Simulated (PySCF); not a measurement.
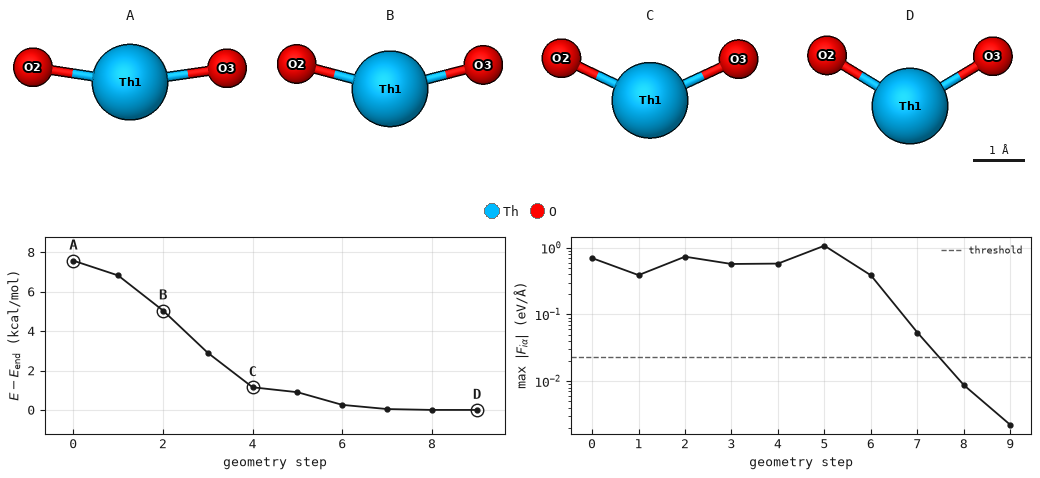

Frames of a relaxation of ThO2, marked on the history of the run. A ball-and-stick model, seen face on.

The start is a saddle point found before, displaced along its imaginary mode.

Theory: PySCF 2.14.0, RKS BP86, Th Stuttgart RSC 1997 with ECP60, O def2-SVP; non-relativistic Hamiltonian with scalar-relativistic core potentials; density fitting. Set-up: symmetry kept (C2v).

Question: What happens along the run?

Answer: After 9 geometry steps the energy has fallen by 7.57 kcal/mol. The largest force component goes from 0.7 to 0.0022 eV/Å. The atom that moves furthest after the best rigid fit is Th1 (0.47 Å). By element the largest moves are Th 0.47 Å, O 0.36 Å. Among the contacts that change: Th1–O2 1.927 → 1.907 Å. Among the angles between lasting bonds that change: O2–Th1–O3 163.0° → 117.2°. From step 0 to 2: Th1 moves most (0.13 Å), energy −2.53 kcal/mol. From step 2 to 4: Th1 moves most (0.23 Å), energy −3.89 kcal/mol. From step 4 to 9: O atoms move most (0.12 Å), energy −1.15 kcal/mol.

```tsv
step	E − E(0), kcal/mol	largest force component, eV/Å
0	0.00	0.7004
1	-0.75	0.3889
2	-2.53	0.7351
3	-4.68	0.5714
4	-6.42	0.5789
5	-6.67	1.0737
6	-7.32	0.3863
7	-7.53	0.0536
8	-7.57	0.0087
9	-7.57	0.0022
```

Run time: the PySCF run behind this (3 atoms in its input) took 48 s on 2 threads of AMD EPYC 9R14 (Zen 4). The host was shared with other jobs.
